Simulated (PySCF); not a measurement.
# C8H14OSi: what the fields show

Input

```
{"job": {"kind": "nmr", "xc": "PBE0", "basis": "pcSseg-1"}, "charge": 0, "multiplicity": 1}
C     -1.904106     1.196201     0.428041
C     -1.388997    -0.181586    -0.006550
C     -2.169603    -0.647148    -1.237283
C     -1.590600    -1.188615     1.132528
C      0.079180    -0.078688    -0.312585
C      0.729194    -0.322875    -1.488008
O      2.049973    -0.117481    -1.365441
C      2.288013     0.269437    -0.087969
Si     4.056750     0.638869     0.393311
C      1.102395     0.306274     0.592661
H     -1.376264     1.543408     1.312492
H     -2.966335     1.145923     0.657776
H     -1.755679     1.923558    -0.367233
H     -3.228627    -0.718946    -0.998609
H     -1.824009    -1.624853    -1.564737
H     -2.050058     0.057514    -2.056792
H     -1.062451    -0.869922     2.027570
H     -2.648041    -1.281239     1.371112
H     -1.214274    -2.167576     0.843190
H      0.379041    -0.637148    -2.451373
H      4.897767    -0.516896     0.076512
H      4.064460     0.904006     1.831983
H      4.535281     1.809876    -0.345351
H      0.985252     0.577670     1.622312
```

Run with:

```sh
OMP_NUM_THREADS=1 python probes_run.py task.json out
```

Geometry: GFN2-xTB.

The calculation used PySCF, PBE0/pcSseg-1, SCF density, gas phase, non-relativistic.

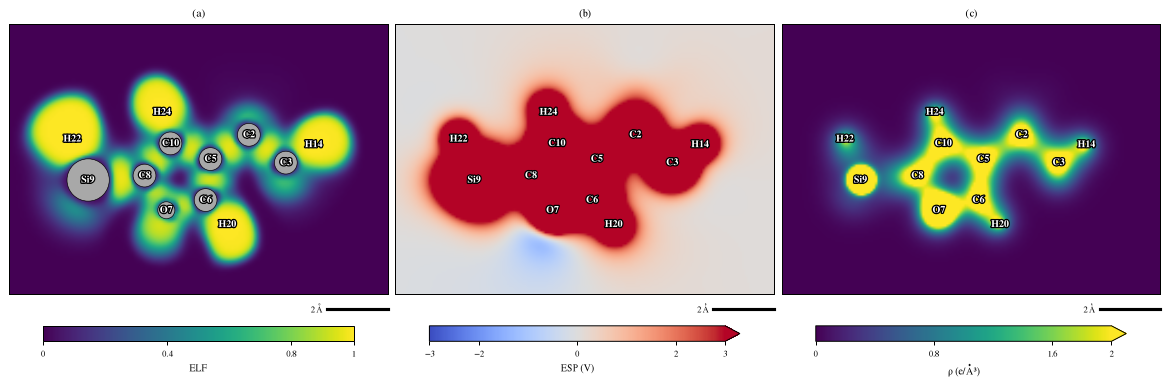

Figure 1. (a) ELF; (b) molecular electrostatic potential; (c) total electron density on the plane of atoms O7, C8 and C10. Grey discs cover the atomic cores in the ELF map.

Q: Interpret the plot.

A:
- The plane passes through C, O, Si and H nuclei.
- C–O (1.34 Å): ρ at the midpoint is about 2.4 e/Å³; the ELF peaks at about 0.90 between the atoms; a polar covalent bond.
- C–C (1.37 Å): the density is about 2.2 e/Å³ at the midpoint; the ELF peaks at about 0.95 between the atoms; a covalent bond.
- C–Si (1.87 Å): ρ is about 0.95 e/Å³ halfway; the ELF peaks at about 1 between the atoms, as expected for a shared electron pair.
- C–H (1.07 Å): the density is about 2 e/Å³ at the midpoint; the ELF climbs to about 1 towards the hydrogen, as it does in any bond to H; a covalent bond by its length.
- C–C (1.42 Å): the density is about 2 e/Å³ at the midpoint; the ELF peaks at about 0.95 between the atoms, as expected for a covalent bond.
- The ELF also peaks beside O7, away from the bonds: lone-pair regions.
- In this plane, outside the dense part of the molecule, the potential is most negative (−1.2 V) near O7.

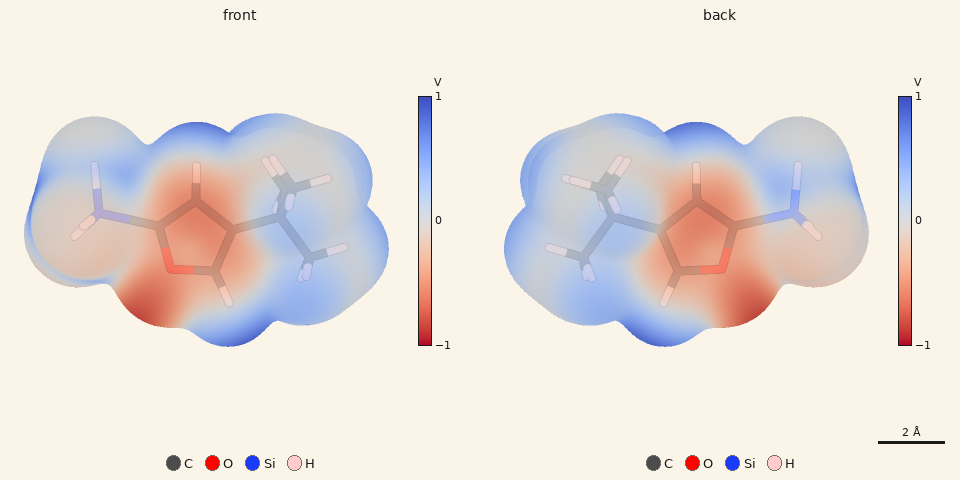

Figure 2. The molecular electrostatic potential painted on the density surface at 0.001 e/bohr³, seen from the front and from behind; red is negative and blue positive.

Q: Where is the surface potential most negative and most positive?

A: The most negative region (about −0.8 V, or −18 kcal/mol for a unit charge) lies over O7, the most positive (about +0.8 V, or +18 kcal/mol for a unit charge) over Si9 and H20.

Timing: the PBE0/pcSseg-1 NMR shielding run behind this (24 atoms in its input) took 2.1 min of wall time on one thread of Arm Neoverse N1, with a peak memory of 1.2 GiB. The host was shared, so the time is rough.
